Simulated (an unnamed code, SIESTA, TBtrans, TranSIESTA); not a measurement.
**Green-function transport: Os chain with an N atom bridging one bond**

A study of how the conductance of Os chain with an N atom bridging one bond changes with the level of theory. The current runs along the third cell vector; the first and last atoms are layers of the leads.

Method: PBE, numerical atomic orbitals (DZP), PseudoDojo norm-conserving files converted to PSML; other levels are named step by step, in the first sound run; inputs show where later runs differ, in SIESTA 5.4.2, TranSIESTA 5.4.2, TBtrans 5.4.2 and the unnamed code.

## 1. The structure

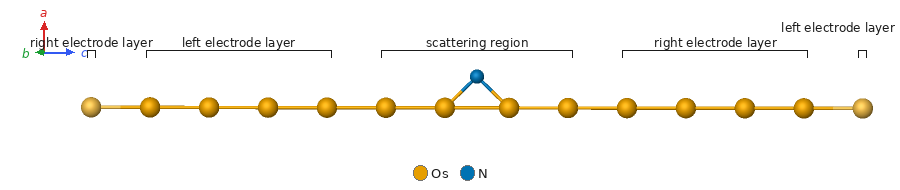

The starting structure, seen from the side, with the c axis across the page (osmium orange, nitrogen blue). Some periodic images of atoms are drawn too.

The cell holds 13 atoms: 12 Os and 1 N. Its edges and angles: a = 9.000 Å, b = 9.000 Å, c = 27.560 Å, α = 90.0°, β = 90.0°, γ = 90.0°. Regions: left electrode layer, 4 atoms (4 Os); scattering region, 5 atoms (4 Os and 1 N); right electrode layer, 4 atoms (4 Os). Vacuum lies along a and b. The structure's axis is c.

Structure file:

```xyz
13
Lattice="9.0000 0.0000 0.0000 0.0000 9.0000 0.0000 0.0000 0.0000 27.5600" Properties=species:S:1:pos:R:3
Os    4.5000    4.5000    1.1400
Os    4.5000    4.5000    3.4200
Os    4.5000    4.5000    5.7000
Os    4.5000    4.5000    7.9800
Os    4.5000    4.5000   10.2600
Os    4.5000    4.5000   12.5400
N     5.6983    4.5000   13.7800
Os    4.5000    4.5000   15.0200
Os    4.5000    4.5000   17.3000
Os    4.5000    4.5000   19.5800
Os    4.5000    4.5000   21.8600
Os    4.5000    4.5000   24.1400
Os    4.5000    4.5000   26.4200
```

## 2. Bulk run of the lead

The half-infinite leads enter through self-energies, which come from the Hamiltonian of one bulk principal layer. This run also gives the lead's Fermi level, to which the junction is matched.

ELEC.fdf

```
SystemLabel ELEC
NumberOfAtoms 4
NumberOfSpecies 2
%block ChemicalSpeciesLabel
  1 76 Os
  2 7 N
%endblock ChemicalSpeciesLabel
LatticeConstant 1.0 Ang
%block LatticeVectors
  9.000000 0.000000 0.000000
  0.000000 9.000000 0.000000
  0.000000 0.000000 9.120000
%endblock LatticeVectors
AtomicCoordinatesFormat Ang
%block AtomicCoordinatesAndAtomicSpecies
  4.500000 4.500000 1.140000 1
  4.500000 4.500000 3.420000 1
  4.500000 4.500000 5.700000 1
  4.500000 4.500000 7.980000 1
%endblock AtomicCoordinatesAndAtomicSpecies
XC.Functional GGA
XC.Authors PBE
PAO.BasisSize DZP
PAO.EnergyShift 0.01 Ry
PAO.SplitNorm 0.15
Mesh.Cutoff 300 Ry
ElectronicTemperature 300 K
Spin non-polarized
MaxSCFIterations 200
SCF.MustConverge true
SCF.DM.Tolerance 0.0001
SCF.H.Tolerance 0.001 eV
SCF.Mixer.Method Pulay
SCF.Mixer.Weight 0.1
SCF.Mixer.History 10
WriteMullikenPop 1
%block kgrid.MonkhorstPack
  1 0 0 0.0
  0 1 0 0.0
  0 0 34 0.0
%endblock kgrid.MonkhorstPack
Diag.ParallelOverK true
TS.HS.Save true
TS.DE.Save true
```

Command:

```
$ OMP_NUM_THREADS=1 mpirun -n 2 siesta ELEC.fdf > dzp.lead.out
```

Log:

```text
[set-up: chosen lines alone; mixer, timer, moment and ruler lines and repeats of a warning are left out throughout]
                           *  WELCOME TO SIESTA  *
reinit: Reading from file ELEC.fdf
reinit: System Label: ELEC
Semicore shell(s) with  8 electrons included in the valence for Os
%block PAO.Basis                 # Define Basis set
# WARNING: This information might be incomplete!
Os                    5                    # Species label, number of l-shells
 n=5   0   1                         # n, l, Nzeta
   2.625
   1.000
 n=6   0   2                         # n, l, Nzeta
   6.445      4.724
   1.000      1.000
 n=5   1   1                         # n, l, Nzeta
   3.094
   1.000
 n=6   1   1                         # n, l, Nzeta
   6.445
   1.000
 n=5   2   2                         # n, l, Nzeta
   5.057      3.452
   1.000      1.000
N                     2                    # Species label, number of l-shells
 n=2   0   2                         # n, l, Nzeta
   3.944      2.617
   1.000      1.000
 n=2   1   2 P   1                   # n, l, Nzeta, Polarization, NzetaPol
   4.781      3.167
   1.000      1.000
%endblock PAO.Basis
siesta: System type = chain
initatomlists: Number of atoms, orbitals, and projectors:      4    76   128
redata: Spin configuration                          = none
redata: Mesh Cutoff                                 =   300.0000 Ry
redata: Max. number of SCF Iter                     =      200
Total number of electrons:    64.000000
siesta: k-grid: Number of k-points = 18
Attempting to read DM from file... Failed...
InitMesh: MESH = 96 x 96 x 96 = 884736
InitMesh: Mesh cutoff (required, used) =   300.000   306.235 Ry
[...]
iscf     Eharris(eV)        E_KS(eV)     FreeEng(eV)     dDmax    Ef(eV) dHmax(eV)
   scf:    1   -10966.601297   -10981.471711   -10981.492714  0.848237 -2.391287  8.787358
   scf:    2   -10985.124732   -10983.379779   -10983.400747  0.152729 -2.848530  6.635862
   scf:    3   -10986.956484   -10985.843724   -10985.864916  0.409640 -4.259028  0.325378
   scf:    4   -10985.848103   -10985.848285   -10985.869934  0.015498 -4.318267  0.195602
   scf:    5   -10985.851679   -10985.851313   -10985.874363  0.033090 -4.199264  0.063079
   scf:    6   -10985.850925   -10985.851158   -10985.874086  0.003527 -4.187109  0.101585
   scf:    7   -10985.853691   -10985.852653   -10985.874854  0.007551 -4.217984  0.018172
   scf:    8   -10985.852548   -10985.852601   -10985.874872  0.000279 -4.217786  0.015928
   scf:    9   -10985.852238   -10985.852425   -10985.874887  0.000703 -4.218008  0.008508
   scf:   10   -10985.852511   -10985.852470   -10985.874893  0.000674 -4.220973  0.000301
   scf:   11   -10985.852473   -10985.852471   -10985.874893  0.000011 -4.220996  0.000289
SCF Convergence by DM+H criterion
max |DM_out - DM_in|         :     0.0000108421
max |H_out - H_in|      (eV) :     0.0002888848
SCF cycle converged after 11 iterations
[...]
siesta: E_KS(eV) =           -10985.8525
[...]
Max    0.000000    constrained
[...]
siesta: Final energy (eV):
siesta:  Band Struct. =   -2105.580864
siesta:       Kinetic =    3068.391018
siesta:       Hartree =    7968.968959
siesta:         Edftu =       0.000000
siesta:       Eso     =       0.000000
siesta:    Ext. field =       0.000000
siesta:         Exch. =   -2098.014127
siesta:         Corr. =    -137.199423
siesta:     Bulk bias =       0.000000
siesta:   Exch.-corr. =   -2235.213550
siesta:  Ion-electron =  -19583.202083
siesta:       Ion-ion =    -204.796815
siesta:       Ekinion =       0.000000
siesta: D3 dispersion =       0.000000
siesta:         Total =  -10985.852471
siesta:         Fermi =      -4.220996
[...]
WARNING: BASIS_ENTHALPY and BASIS_HARRIS_ENTHALPY files are deprecated. They will be removed in future releases.
[...]
Mulliken Atomic Populations:
Atom #   charge [q] valence [e]  Species
     1    -0.000000   16.000000  Os
     2     0.000000   16.000000  Os
     3    -0.000000   16.000000  Os
     4     0.000000   16.000000  Os
--------------------
 Total    -0.000000
[...]
Job completed
Job completed
```

Run time: 5.8 s. Hardware: 2 MPI ranks of Arm Neoverse V2, shared host; peak memory 0.45 GiB.

This step gave:

```
free energy                                    : -10985.8749 eV
Fermi energy                                   : -4.221 eV
orbitals                                       : 76
largest coupling past the next principal layer : 0 eV
```

SIESTA lists orbital radii in bohr. The longest on the lead's atoms, 6.45 bohr, is 3.41 Å, so two such orbitals overlap up to 6.82 Å; the nearest atoms of layers two apart are 11.40 Å apart. The projectors of the pseudopotentials let the Hamiltonian reach a little farther than the overlap.

The open system couples each principal layer to its neighbours alone. The stored Hamiltonian has no element past the next layer.

## 3. Self-consistent junction, 0 V, case PBE, DZP

This step: PBE, numerical atomic orbitals (DZP), PseudoDojo norm-conserving files converted to PSML; open system by non-equilibrium Green functions (TranSIESTA 5.4.2).

The scattering region is made self-consistent with the leads attached; the density comes from a contour in the complex plane, and the charge is free to flow in or out.

DEV.fdf

```
SystemLabel DEV
NumberOfAtoms 13
NumberOfSpecies 2
%block ChemicalSpeciesLabel
  1 76 Os
  2 7 N
%endblock ChemicalSpeciesLabel
LatticeConstant 1.0 Ang
%block LatticeVectors
  9.000000 0.000000 0.000000
  0.000000 9.000000 0.000000
  0.000000 0.000000 27.560000
%endblock LatticeVectors
AtomicCoordinatesFormat Ang
%block AtomicCoordinatesAndAtomicSpecies
  4.500000 4.500000 1.140000 1
  4.500000 4.500000 3.420000 1
  4.500000 4.500000 5.700000 1
  4.500000 4.500000 7.980000 1
  4.500000 4.500000 10.260000 1
  4.500000 4.500000 12.540000 1
  5.698314 4.500000 13.780000 2
  4.500000 4.500000 15.020000 1
  4.500000 4.500000 17.300000 1
  4.500000 4.500000 19.580000 1
  4.500000 4.500000 21.860000 1
  4.500000 4.500000 24.140000 1
  4.500000 4.500000 26.420000 1
%endblock AtomicCoordinatesAndAtomicSpecies
XC.Functional GGA
XC.Authors PBE
PAO.BasisSize DZP
PAO.EnergyShift 0.01 Ry
PAO.SplitNorm 0.15
Mesh.Cutoff 300 Ry
ElectronicTemperature 300 K
Spin non-polarized
MaxSCFIterations 200
SCF.MustConverge true
SCF.DM.Tolerance 0.002
SCF.H.Tolerance 0.03 eV
TS.SCF.DM.Tolerance 0.0001
TS.SCF.H.Tolerance 2.205e-04 Ry
SCF.Mixer.Method Pulay
SCF.Mixer.Weight 0.1
SCF.Mixer.History 10
WriteMullikenPop 1
%block kgrid.MonkhorstPack
  1 0 0 0.0
  0 1 0 0.0
  0 0 6 0.0
%endblock kgrid.MonkhorstPack
%block TS.Elecs
  Left
  Right
%endblock TS.Elecs
%block TS.Elec.Left
  HS ELEC.TSHS
  DM-init bulk
  chemical-potential Left
  semi-inf-direction -A3
  electrode-position 1
  bulk true
  Eta 0.0001 eV
  Out-of-core true
  tbt.Out-of-core false
%endblock TS.Elec.Left
%block TS.Elec.Right
  HS ELEC.TSHS
  DM-init bulk
  chemical-potential Right
  semi-inf-direction +A3
  electrode-position end -1
  bulk true
  Eta 0.0001 eV
  Out-of-core true
  tbt.Out-of-core false
%endblock TS.Elec.Right
%block TS.ChemPots
  Left
  Right
%endblock TS.ChemPots
%block TS.ChemPot.Left
  mu V/2
  contour.eq
    begin
      C-Left
      T-Left
    end
%endblock TS.ChemPot.Left
%block TS.Contour.C-Left
  part circle
  from -110.0 eV + V/2 to -10 kT + V/2
  points 40
  method g-legendre
%endblock TS.Contour.C-Left
%block TS.Contour.T-Left
  part tail
  from prev to inf
  points 10
  method g-fermi
%endblock TS.Contour.T-Left
%block TS.ChemPot.Right
  mu -V/2
  contour.eq
    begin
      C-Right
      T-Right
    end
%endblock TS.ChemPot.Right
%block TS.Contour.C-Right
  part circle
  from -110.0 eV - V/2 to -10 kT - V/2
  points 40
  method g-legendre
%endblock TS.Contour.C-Right
%block TS.Contour.T-Right
  part tail
  from prev to inf
  points 10
  method g-fermi
%endblock TS.Contour.T-Right
TS.Elecs.Neglect.Principal true
TS.Contours.Eq.Pole 2.5 eV
%block TS.Contours.nEq
  neq
%endblock TS.Contours.nEq
%block TS.Contour.nEq.neq
  part line
  from -|V|/2 - 5 kT to |V|/2 + 5 kT
  delta 0.02 eV
  method mid-rule
%endblock TS.Contour.nEq.neq
SaveElectrostaticPotential true
DM.UseSaveDM true
SolutionMethod transiesta
TS.Voltage 0 eV
TS.SCF.dQ.Converge false
TS.Contours.nEq.Eta 0.005 eV
```

Command:

```
$ OMP_NUM_THREADS=1 mpirun -n 2 siesta DEV.fdf > dzp.scf0.out
```

Log:

```text
[set-up: chosen lines alone; mixer, timer, moment and ruler lines and repeats of a warning are left out throughout]
                           *  WELCOME TO SIESTA  *
reinit: Reading from file DEV.fdf
reinit: System Label: DEV
Semicore shell(s) with  8 electrons included in the valence for Os
# WARNING: This information might be incomplete!
siesta: System type = chain
initatomlists: Number of atoms, orbitals, and projectors:     13   241   392
redata: Spin configuration                          = none
redata: Mesh Cutoff                                 =   300.0000 Ry
redata: Max. number of SCF Iter                     =      200
Total number of electrons:   197.000000
siesta: k-grid: Number of k-points = 4
ts: Voltage                                         =    0.0000 Volts
ts: Electronic temperature                          =  300.000000 K
ts: Solution method                                 =    BTD
ts:           >> Electrodes <<
ts: >> Left
ts:   Semi-infinite direction for electrode         = negative wrt. E3
ts:   Chemical shift                                =    0.000000 eV
ts:   Electronic temperature                        =  300.000000 K
ts:   Bulk H, S in electrode region                 =    T
ts: >> Right
ts:   Semi-infinite direction for electrode         = positive wrt. E3
ts:   Chemical shift                                =    0.000000 eV
ts:   Electronic temperature                        =  300.000000 K
ts:   Bulk H, S in electrode region                 =    T
ts:            >> Residual contour <<
ts:    Number of poles                              =   16
ts:          >> Equilibrium contour <<
 Left principal cell is perfect!
 Right principal cell is perfect!
Attempting to read DM, EDM from TSDE file... Failed...
Attempting to read DM from file... Failed...
transiesta: Initialization run using siesta
InitMesh: MESH = 96 x 96 x 288 = 2654208
InitMesh: Mesh cutoff (required, used) =   300.000   301.806 Ry
[...]
iscf     Eharris(eV)        E_KS(eV)     FreeEng(eV)     dDmax    Ef(eV) dHmax(eV)
   scf:    1   -33144.242750   -33216.841361   -33216.890700  0.929829 -2.409160 17.039924
   scf:    2   -33135.752770   -33198.729318   -33198.802080  0.404422 -2.745086 39.695195
   scf:    3   -33232.456640   -33217.801163   -33217.873475  0.104701 -2.817694 27.739640
   scf:    4   -33182.283287   -33211.075771   -33211.156041  0.404227 -3.320741 25.321786
   scf:    5   -33226.937383   -33225.100316   -33225.167269  0.287501 -3.803359 21.890299
   scf:    6   -33234.933143   -33232.083402   -33232.152638  0.202385 -3.892846 16.611743
   scf:    7   -33237.919468   -33236.170143   -33236.232709  0.136521 -4.030236  9.556116
   scf:    8   -33237.320242   -33239.233956   -33239.299125  0.165103 -4.314254  4.211125
   scf:    9   -33239.675708   -33239.550972   -33239.615844  0.043567 -4.338840  3.161553
   scf:   10   -33239.333768   -33239.670640   -33239.738457  0.063527 -4.340389  1.865563
   scf:   11   -33239.554607   -33239.710659   -33239.776402  0.043735 -4.330761  1.054954
   scf:   12   -33239.748214   -33239.753582   -33239.820054  0.016955 -4.314842  0.094545
   scf:   13   -33239.740956   -33239.750700   -33239.817058  0.007091 -4.304820  0.298408
   scf:   14   -33239.754904   -33239.754395   -33239.820800  0.004928 -4.310179  0.071588
   scf:   15   -33239.754703   -33239.754730   -33239.821181  0.001675 -4.306952  0.067625
   scf:   16   -33239.755074   -33239.754984   -33239.821433  0.000978 -4.308289  0.046482
   scf:   17   -33239.755225   -33239.755184   -33239.821640  0.001875 -4.307010  0.018882
SCF Convergence by DM+H criterion
max |DM_out - DM_in|         :     0.0018751591
max |H_out - H_in|      (eV) :     0.0188818726
SCF cycle converged after 17 iterations
[...]
*  WELCOME TO TRANSIESTA  *
[...]
transiesta: Initializing bulk DM in electrodes.
[...]
transiesta: Charge distribution, target =    197.00000
Total charge                  [Q]  :    197.00998
Device                        [D]  :     67.87875
Left                          [E1] :    62.86911
Left                 / device [C1] :     1.13106
Right                         [E2] :    62.86911
Right                / device [C2] :     1.13106
Other                         [O]  :      1.13089
Excess charge                [dQ]  :  9.97853E-03
ts-q:         D        E1        C1        E2        C2         dQ
ts-q:    67.708    62.869     1.135    62.869     1.134 -0.155E+00
[...]
iscf     Eharris(eV)        E_KS(eV)     FreeEng(eV)     dDmax    Ef(eV) dHmax(eV)
ts-scf:    1   -40584.254979   -40584.750914   -40584.750914  0.033040 -4.307010  1.381216
ts-q:    69.187    62.869     1.156    62.869     1.157  0.137E+01
ts-scf:    2   -40584.777102   -40589.510044   -40589.510044  0.196682 -4.307010 10.703774
ts-q:    67.893    62.869     1.135    62.869     1.136  0.326E-01
ts-scf:    3   -40578.022864   -40585.691433   -40585.691433  0.167551 -4.307010  0.310944
ts-q:    67.891    62.869     1.135    62.869     1.135  0.300E-01
ts-scf:    4   -40585.596259   -40585.644877   -40585.644877  0.005050 -4.307010  0.195114
ts-q:    67.868    62.869     1.130    62.869     1.130 -0.229E-02
ts-scf:    5   -40584.526509   -40585.087747   -40585.087747  0.005695 -4.307010  0.106758
ts-q:    67.874    62.869     1.131    62.869     1.131  0.427E-02
ts-scf:    6   -40585.199294   -40585.143473   -40585.143473  0.001784 -4.307010  0.036312
ts-q:    67.882    62.869     1.131    62.869     1.131  0.127E-01
ts-scf:    7   -40585.243457   -40585.193474   -40585.193474  0.002375 -4.307010  0.064733
ts-q:    67.883    62.869     1.130    62.869     1.130  0.125E-01
ts-scf:    8   -40585.095584   -40585.144546   -40585.144546  0.001449 -4.307010  0.055774
ts-q:    67.866    62.869     1.129    62.869     1.129 -0.692E-02
ts-scf:    9   -40584.630841   -40584.888876   -40584.888876  0.003323 -4.307010  0.133882
ts-q:    67.873    62.869     1.130    62.869     1.130  0.118E-02
ts-scf:   10   -40585.100286   -40584.994449   -40584.994449  0.001621 -4.307010  0.056397
ts-q:    67.880    62.869     1.130    62.869     1.130  0.955E-02
ts-scf:   11   -40585.222778   -40585.108543   -40585.108543  0.001482 -4.307010  0.023908
ts-q:    67.877    62.869     1.130    62.869     1.130  0.681E-02
ts-scf:   12   -40585.054312   -40585.081495   -40585.081495  0.000585 -4.307010  0.002493
ts-q:    67.877    62.869     1.130    62.869     1.130  0.681E-02
ts-scf:   13   -40585.080894   -40585.081195   -40585.081195  0.000030 -4.307010  0.001826
SCF Convergence by DM+H criterion
max |DM_out - DM_in|         :     0.0000300972
max |H_out - H_in|      (eV) :     0.0018258609
     Q(TS) - Q(dev)          :     0.0068093217
SCF cycle converged after 13 iterations
[...]
siesta: E_KS(eV) =           -33240.2272
[...]
Max    6.994634    constrained
[...]
Max    6.994634    constrained
[...]
transiesta: Charge distribution, target =    197.00000
Total charge                  [Q]  :    197.00681
Device                        [D]  :     67.87720
Left                          [E1] :    62.86911
Left                 / device [C1] :     1.13025
Right                         [E2] :    62.86911
Right                / device [C2] :     1.13025
Other                         [O]  :      1.13089
Excess charge                [dQ]  :  6.80932E-03
[...]
siesta: Final energy (eV):
siesta:  Band Struct. =   -6412.358041
siesta:       Kinetic =    9400.248455
siesta:       Hartree =   24596.449401
siesta:         Edftu =       0.000000
siesta:       Eso     =       0.000000
siesta:    Ext. field =       0.000000
siesta:         Exch. =   -6372.674237
siesta:         Corr. =    -418.106466
siesta:     Bulk bias =       0.000000
siesta:   Exch.-corr. =   -6790.780703
siesta:  Ion-electron =  -60324.570241
siesta:       Ion-ion =    -121.574148
siesta:       Ekinion =       0.000000
siesta: D3 dispersion =       0.000000
siesta:         Total =  -33240.227236
ts:         E-dN  =       0.000000
ts:     Band Stru =   -2207.094980
ts:       Kinetic =    3274.997618
ts:      Ion-elec =  -61544.173363
ts:         Total =  -40585.081195
siesta:         Fermi =      -4.307010
siesta: Atomic forces (eV/Ang):
siesta:      1    0.000014    0.000000    0.005864
siesta:      2    0.000074   -0.000000   -0.009645
siesta:      3    0.008446    0.000000   -0.052486
siesta:      4   -0.071157   -0.000000    0.319500
siesta:      5    0.415928   -0.000000   -1.035922
siesta:      6   -3.854051   -0.000000   -3.853280
siesta:      7    6.994634   -0.000000    0.000014
siesta:      8   -3.854048    0.000000    3.853305
siesta:      9    0.415929   -0.000000    1.035915
siesta:     10   -0.071158    0.000000   -0.319508
siesta:     11    0.008446   -0.000000    0.052478
siesta:     12    0.000074   -0.000000    0.009637
siesta:     13    0.000014   -0.000000   -0.005871
siesta: ----------------------------------------
siesta:    Tot   -0.006855   -0.000000   -0.000000
[...]
WARNING: BASIS_ENTHALPY and BASIS_HARRIS_ENTHALPY files are deprecated. They will be removed in future releases.
[...]
Mulliken Atomic Populations:
Atom #   charge [q] valence [e]  Species
     1    -0.000000   16.000000  Os
     2     0.000000   16.000000  Os
     3     0.000225   15.999775  Os
     4     0.000096   15.999904  Os
     5     0.002775   15.997225  Os
     6     0.210564   15.789436  Os
     7    -0.434137    5.434137  N
     8     0.210566   15.789434  Os
     9     0.002779   15.997221  Os
    10     0.000096   15.999904  Os
    11     0.000226   15.999774  Os
    12    -0.000000   16.000000  Os
    13     0.000000   16.000000  Os
--------------------
 Total    -0.006809
[...]
dhscf: Vacuum level (max, mean) =    0.387978    0.076373 eV
[...]
Job completed
Job completed
```

Elapsed: 36 s, on 2 MPI ranks; peak memory 0.71 GiB.

This step gave:

```yaml
orbitals: 241
excess_charge_of_the_open_region: 0.00681 e
```

The open region is not held to a fixed charge; it ends 0.0068 electron over neutrality, which is small. The largest force on an atom between the electrode layers and over 3 Å from them is 7.0 eV/Å, so this geometry lies far from its minimum at this level.

(Part 1 of 4 ends here.)

[Logs are printed without paths, hosts, clocks, repeated set-up lines and the standing remarks that a program may print on its own settings, such as how far it seeks lower states.]

[Hosts, paths, dates, database ids (printed as entryN), source tags and the programs' standing remarks are cut or masked in the printed files.]

[The hand estimate by Mott's formula is printed only where it lies within 25 % of the full integral.]
